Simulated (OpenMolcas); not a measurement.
# HfH$_{4}$O$_{4}$: single-point calculation (part 1 of 3)

- system: HfH$_{4}$O$_{4}$
- method: HF/ANO-RCC-MB, RHF, DKH2 (OpenMolcas 26.06)

The geometry comes from this level: PBE0-D4/def2-TZVP.

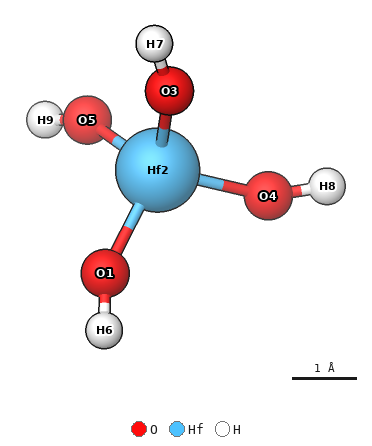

The structure (ball-and-stick view, seen at a tilt; atoms are numbered from 1 in the order of the input). Sticks mark near contacts.

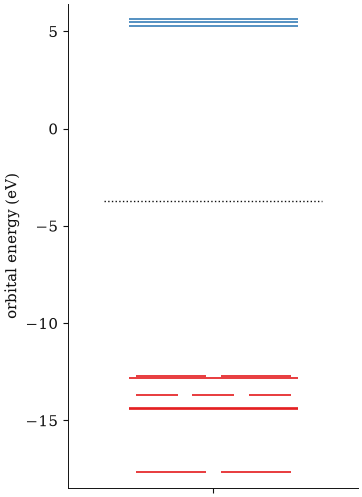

Orbital energies near the frontier; the dotted line parts filled from empty levels, and levels within 0.02 eV of each other stand side by side. Highest filled −12.72 eV, lowest empty 5.27 eV, 17.99 eV apart.

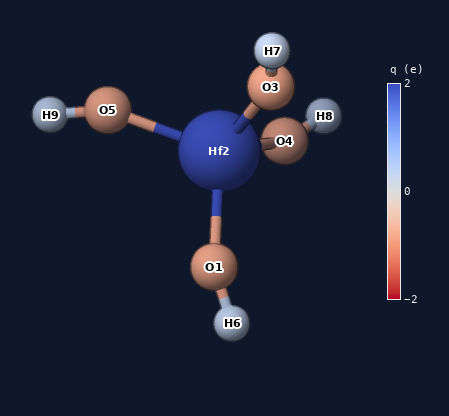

Mulliken charges, as the colour of each atom (ball-and-stick view, seen at a tilt; atoms are numbered from 1 in the order of the input). By element: O −0.83, Hf +1.94 and H +0.34 e.

The input and output of the run follow.

## Input file
```
&GATEWAY
Coord=struct.xyz
Basis=ANO-RCC-MB
Group=NoSym
&SEWARD
&SCF
PrOrbitals=0
&LOCALISATION
Occupied
Freeze
Pipek-Mezey
&LOCALISATION
FileOrb=$Project.LocOrb
Virtual
Pipek-Mezey
```

## File struct.xyz
```
9

O     -0.465480     0.093230     1.875660
Hf    -0.000030    -0.000030    -0.000040
O      1.882280     0.386640    -0.225910
O     -0.373310    -1.778130    -0.665360
O     -1.043620     1.298150    -0.984570
H     -0.650000    -0.255480     2.740830
H      2.637200     0.928630    -0.427210
H     -0.213580    -2.562040    -1.179310
H     -1.773460     1.889040    -1.134080
```

Launch command:
```bash
export MOLCAS_MEM=1860
pymolcas step1.inp > step1.log
```

## What the program printed
```
--- Start Module: gateway ---

                                              &GATEWAY

                       available to each process: 1.9 GB of memory, 1 thread

++    Symmetry information:
      ---------------------

                    Character Table for C1

                             E
                    a        1  x, y, xy, Rz, z, xz, Ry, yz, Rx, I
--

++    Basis set information:
      ----------------------

      Basis set label: O.ANO-RCC...2S1P.

      Electronic valence basis set:
      ------------------
      Associated Effective Charge   8.000000 au
      Associated Actual Charge      8.000000 au
      Nuclear Model: Point charge

      Shell  nPrim  nBasis  Cartesian Spherical Contaminant
         s      14       2        X
         p       9       1        X

      Basis set label: HF.ANO-RCC...6S5P3D1F.

      Electronic valence basis set:
      ------------------
      Associated Effective Charge  72.000000 au
      Associated Actual Charge     72.000000 au
      Nuclear Model: Point charge

      Shell  nPrim  nBasis  Cartesian Spherical Contaminant
         s      24       6        X
         p      21       5        X
         d      15       3                 X
         f      11       1                 X

      Basis set label: O.ANO-RCC...2S1P.

      Electronic valence basis set:
      ------------------
      Associated Effective Charge   8.000000 au
      Associated Actual Charge      8.000000 au
      Nuclear Model: Point charge

      Shell  nPrim  nBasis  Cartesian Spherical Contaminant
         s      14       2        X
         p       9       1        X

      Basis set label: H.ANO-RCC...1S.

      Electronic valence basis set:
      ------------------
      Associated Effective Charge   1.000000 au
      Associated Actual Charge      1.000000 au
      Nuclear Model: Point charge

      Shell  nPrim  nBasis  Cartesian Spherical Contaminant
         s       8       1        X
--

++    Molecular structure info:
      -------------------------

                    ************************************************
                    **** Cartesian Coordinates / bohr, angstrom ****
                    ************************************************

     Center  Label                x              y              z                     x              y              z
        1      O1              -0.879630       0.176179       3.544484             -0.465480       0.093230       1.875660
        2      HF2             -0.000057      -0.000057      -0.000076             -0.000030      -0.000030      -0.000040
        3      O3               3.556994       0.730644      -0.426908              1.882280       0.386640      -0.225910
        4      O4              -0.705454      -3.360179      -1.257348             -0.373310      -1.778130      -0.665360
        5      O5              -1.972156       2.453148      -1.860568             -1.043620       1.298150      -0.984570
        6      H6              -1.228322      -0.482787       5.179418             -0.650000      -0.255480       2.740830
        7      H7               4.983586       1.754856      -0.807310              2.637200       0.928630      -0.427210
        8      H8              -0.403608      -4.841554      -2.228573             -0.213580      -2.562040      -1.179310
        9      H9              -3.351354       3.569768      -2.143101             -1.773460       1.889040      -1.134080

                    ***************************************
                    *    InterNuclear Distances / bohr    *
                    ***************************************

               1 O1            2 HF2           3 O3            4 O4            5 O5            6 H6
    1 O1       0.000000
    2 HF2      3.656311        0.000000
    3 O3       5.980218        3.656326        0.000000
    4 O4       5.966050        3.656329        5.965980        0.000000
    5 O5       5.965969        3.656340        5.966062        5.980232        0.000000
    6 H6       1.796895        5.344981        7.470111        7.069988        7.663837        0.000000
    7 H7       7.470450        5.344908        1.796909        7.663634        7.069604        8.912674
    8 H8       7.663708        5.345012        7.069777        1.796903        7.470505        8.634659
    9 H9       7.069263        5.344848        7.663629        7.470576        1.796901        8.634220

               7 H7            8 H8            9 H9
    7 H7       0.000000
    8 H8       8.634493        0.000000
    9 H9       8.634203        8.913296        0.000000

                    *******************************************
                    *    InterNuclear Distances / angstrom    *
                    *******************************************

               1 O1            2 HF2           3 O3            4 O4            5 O5            6 H6
    1 O1       0.000000
    2 HF2      1.934836        0.000000
    3 O3       3.164595        1.934844        0.000000
    4 O4       3.157098        1.934846        3.157061        0.000000
    5 O5       3.157055        1.934852        3.157104        3.164603        0.000000
    6 H6       0.950876        2.828442        3.953012        3.741277        4.055528        0.000000
    7 H7       3.953192        2.828403        0.950883        4.055421        3.741074        4.716384
    8 H8       4.055460        2.828458        3.741165        0.950880        3.953221        4.569265
    9 H9       3.740893        2.828372        4.055418        3.953259        0.950879        4.569032

               7 H7            8 H8            9 H9
    7 H7       0.000000
    8 H8       4.569177        0.000000
    9 H9       4.569023        4.716713        0.000000
--

            Nuclear Potential Energy            779.81864307 au

--- Stop Module: gateway /rc=_RC_ALL_IS_WELL_ ---

--- Start Module: seward ---

                                              &SEWARD

                       available to each process: 1.9 GB of memory, 1 thread

               SEWARD will generate:
                  Multipole Moment integrals up to order  2
                  Kinetic Energy integrals
                  Nuclear Attraction integrals (point charge)
                  One-Electron Hamiltonian integrals
                  Velocity integrals
                  Relativistic Douglas-Kroll-Hess integrals:
                    - Parametrization         : EXP
                    - DKH order of Hamiltonian: 2
                    - DKH order of Properties : 0
                         - multipole moment operators
                         - electric potential operators
                         - contact operators
                  Orbital angular momentum around ( -0.0001  -0.0001  -0.0001 )
                  Velocity quadrupole around ( -0.0001  -0.0001  -0.0001 )
                  Atomic mean-field integrals
                  Two-Electron Repulsion integrals

                   Integrals are discarded if absolute value <: 1.00E-14
                   Integral cutoff threshold is set to       <: 1.00E-16

            Nuclear Potential Energy            779.81864307 au

      Basis set specifications :
      Symmetry species         a
      Basis functions           67

--- Stop Module: seward /rc=_RC_ALL_IS_WELL_ ---
--- Module seward spent 18 seconds ---

--- Start Module: scf ---

                                                &SCF

                       available to each process: 1.9 GB of memory, 1 thread

++    Input section:
      --------------

      Header of the integral files:

      Cartesian coordinates in angstrom:
      -----------------------------------------------------
      No.  Label        X            Y            Z
      -----------------------------------------------------
       1   O1        -0.46548000   0.09323000   1.87566000
       2   HF2       -0.00003000  -0.00003000  -0.00004000
       3   O3         1.88228000   0.38664000  -0.22591000
       4   O4        -0.37331000  -1.77813000  -0.66536000
       5   O5        -1.04362000   1.29815000  -0.98457000
       6   H6        -0.65000000  -0.25548000   2.74083000
       7   H7         2.63720000   0.92863000  -0.42721000
       8   H8        -0.21358000  -2.56204000  -1.17931000
       9   H9        -1.77346000   1.88904000  -1.13408000
      -----------------------------------------------------
      Nuclear repulsion energy =  779.81864307
--

++    Orbital specifications:
      -----------------------

      Symmetry species               1
                                     a
      Frozen orbitals                0
      Occupied orbitals             54
      Secondary orbitals            13
      Deleted orbitals               0
      Total number of orbitals      67
      Number of basis functions     67
--

      Molecular charge                           0.000

++    Optimization specifications:
      ----------------------------

      SCF Algorithm: Conventional
      Minimized density differences are used
      Number of density matrices in core                 5
      Maximum number of NDDO SCF iterations            400
      Maximum number of HF SCF iterations              400
      Threshold for SCF energy change             1.00E-09
      Threshold for density matrix                1.00E-04
      Threshold for Fock matrix                   1.50E-04
      Threshold for linear dependence             1.00E-09
      Threshold at which DIIS is turned on        1.50E-01
      Maximum depth in the DIIS procedure                5
      Maximum depth in the BFGS Hessian update          30
      Threshold at which QNR/C2DIIS is turned on  7.50E-02
      Threshold for Norm(delta) (QNR/C2DIIS)      1.00E-03
      All orbitals punched on: SCFORB
--

      Input vectors read from INPORB
      Orbital file label: *Guess orbitals

++ Convergence information
                                   SCF        iterations: Energy and convergence statistics

Iter     Tot. SCF        One-elec.       Two-elec.     Energy      Max Dij or  Max Fij      DNorm      TNorm      AccCon     Time
         Energy          Energy          Energy        Change      Delta Norm                                                in Sec.

 The total and one-electron energies are shifted by a value of     15000. a.u.

   1  -365.977386475 -7654.898310338  6509.102280793   0.00E+00    2.00E-01*   1.16E-01*    1.46E+01   1.14E+03   None         0.
   2  -366.184219325 -7666.613692105  6520.610829710  -2.07E-01*   1.17E-01*   4.59E-02*    1.99E+00   1.14E+03   EDIIS        0.
   3  -366.207749097 -7662.777974754  6516.751582587  -2.35E-02*   1.65E-02*   1.58E-02*    5.11E-01   1.14E+03   c2DIIS       0.
   4  -366.212182440 -7664.188643782  6518.157818272  -4.43E-03*   9.14E-03*   3.23E-03*    5.14E-02   1.14E+03   QNRc2DIIS    0.
   5  -366.212363420 -7664.032974252  6518.001967763  -1.81E-04*   4.11E-03*   1.42E-03*    7.76E-03   1.14E+03   QNRc2DIIS    0.
   6  -366.212391158 -7664.102205634  6518.071171406  -2.77E-05*   4.62E-04    1.37E-04     1.50E-03   1.14E+03   QNRc2DIIS    0.
   7  -366.212391731 -7664.098096291  6518.067061490  -5.73E-07*   2.47E-04    4.90E-05     3.69E-04   1.14E+03   QNRc2DIIS    0.
   8  -366.212391811 -7664.097750969  6518.066716088  -7.97E-08*   2.72E-05    5.28E-06     1.53E-04   1.14E+03   QNRc2DIIS    0.
   9  -366.212391812 -7664.097923970  6518.066889088  -8.48E-10    4.67E-06    1.10E-06     3.95E-05   1.14E+03   QNRc2DIIS    0.

       Convergence after   9 Iterations
--

 *****************************************************************************************************************************
 *                                             SCF/KS-DFT Program, Final results                                             *
 *                                                       Final Results                                                       *
 *****************************************************************************************************************************

::    Total SCF energy                             -15366.2123918115
      One-electron energy                          -22664.0979239696
      Two-electron energy                            6518.0668890884
      Nuclear repulsion energy                        779.8186430697
      Kinetic energy (interpolated)                 21010.6013011765
      Virial theorem                                    0.7313551941
      Total spin, S(S+1)                                0.0000000000
      Total spin, S                                     0.0000000000
      Max non-diagonal density matrix element           0.0000046467
      Max non-diagonal Fock matrix element              0.0000005890

      No orbitals printed

++    Molecular charges:
      ------------------

      Mulliken charges per centre
      ---------------------------

                O1      HF2     O3      O4      O5      H6      H7      H8      H9
      Total    8.8272 70.0628  8.8272  8.8272  8.8272  0.6571  0.6571  0.6571  0.6571

      N-E     -0.8272  1.9372 -0.8272 -0.8272 -0.8272  0.3429  0.3429  0.3429  0.3429

      Total electronic charge=  108.000000

      Total            charge=   -0.000000
--

++    Static properties:
      ------------------

      LoProp Charges per center

                   O1       HF2      O3       O4       O5       H6       H7       H8       H9
      Nuclear      8.0000  72.0000   8.0000   8.0000   8.0000   1.0000   1.0000   1.0000   1.0000
      Electronic  -8.7145 -70.2283  -8.7145  -8.7145  -8.7145  -0.7284  -0.7284  -0.7284  -0.7284

      Total       -0.7145   1.7717  -0.7145  -0.7145  -0.7145   0.2716   0.2716   0.2716   0.2716
--

++    Natural Bond Order analysis
      ---------------------------
      Based on LoProp computed density
      -------------------------------------------------------------------------------------
      Atom A       Atom B       Bond Order
      -------------------------------------------------------------------------------------
      NBO located      0.966 non-bonded electrons on atom O1
      NBO located      0.999 non-bonded electrons on atom O1
      NBO located      0.961 non-bonded electrons on atom HF2
      NBO located      0.991 non-bonded electrons on atom HF2
      NBO located      0.991 non-bonded electrons on atom HF2
      NBO located      0.991 non-bonded electrons on atom HF2
      NBO located      0.998 non-bonded electrons on atom HF2
      NBO located      1.001 non-bonded electrons on atom HF2
      NBO located      1.001 non-bonded electrons on atom HF2
      NBO located      1.000 non-bonded electrons on atom HF2
      NBO located      1.000 non-bonded electrons on atom HF2
      NBO located      1.000 non-bonded electrons on atom HF2
      NBO located      1.000 non-bonded electrons on atom HF2
      NBO located      1.000 non-bonded electrons on atom HF2
      NBO located      1.000 non-bonded electrons on atom HF2
      NBO located      1.000 non-bonded electrons on atom HF2
      NBO located      1.000 non-bonded electrons on atom HF2
      NBO located      1.000 non-bonded electrons on atom HF2
      NBO located      1.000 non-bonded electrons on atom HF2
      NBO located      1.000 non-bonded electrons on atom HF2
      NBO located      1.000 non-bonded electrons on atom HF2
      NBO located      1.000 non-bonded electrons on atom HF2
      NBO located      1.000 non-bonded electrons on atom HF2
      NBO located      1.000 non-bonded electrons on atom HF2
      NBO located      1.000 non-bonded electrons on atom HF2
      NBO located      1.000 non-bonded electrons on atom HF2
      NBO located      1.000 non-bonded electrons on atom HF2
      NBO located      1.000 non-bonded electrons on atom HF2
      NBO located      1.000 non-bonded electrons on atom HF2
      NBO located      1.000 non-bonded electrons on atom HF2
      NBO located      1.000 non-bonded electrons on atom HF2
      NBO located      1.000 non-bonded electrons on atom HF2
      NBO located      1.000 non-bonded electrons on atom HF2
      NBO located      1.000 non-bonded electrons on atom HF2
      NBO located      1.000 non-bonded electrons on atom HF2
      NBO located      1.000 non-bonded electrons on atom HF2
      NBO located      1.006 non-bonded electrons on atom O3
      NBO located      1.002 non-bonded electrons on atom O3
      NBO located      0.986 non-bonded electrons on atom O3
      NBO located      0.957 non-bonded electrons on atom O4
      NBO located      1.000 non-bonded electrons on atom O4
      NBO located      0.944 non-bonded electrons on atom O5
      NBO located      0.999 non-bonded electrons on atom O5
      The remaining   13.293 electrons are to be considered as diffuse
--

++    Molecular properties:
      ---------------------

      Charge (e):
                      =   -0.0000
      Dipole Moment (debye):
      Origin of the operator (angstrom)=   -0.0000   -0.0000   -0.0000
                   X=  5.7619E-04               Y=  4.2681E-04               Z=  8.9190E-04           Total=  1.1444E-03
      Quadrupole Moment (debye*angstrom):
      Origin of the operator (angstrom)=   -0.0000   -0.0000   -0.0000
                  XX= -5.0989E+01              XY= -3.5877E-01              XZ= -1.2330E+00              YY= -5.0048E+01
                  YZ= -4.1667E-01              ZZ= -5.1364E+01
      In traceless form (debye*angstrom)
                  XX= -2.8302E-01              XY= -5.3815E-01              XZ= -1.8496E+00              YY=  1.1283E+00
                  YZ= -6.2501E-01              ZZ= -8.4530E-01
--

--- Stop Module: scf /rc=_RC_ALL_IS_WELL_ ---
--- Module scf spent 1 second ---
```

Time and hardware: the OpenMolcas run behind this (9 atoms in its input) took 21 s on one thread of Arm Neoverse V1. The host was shared with other jobs, which can slow a run.
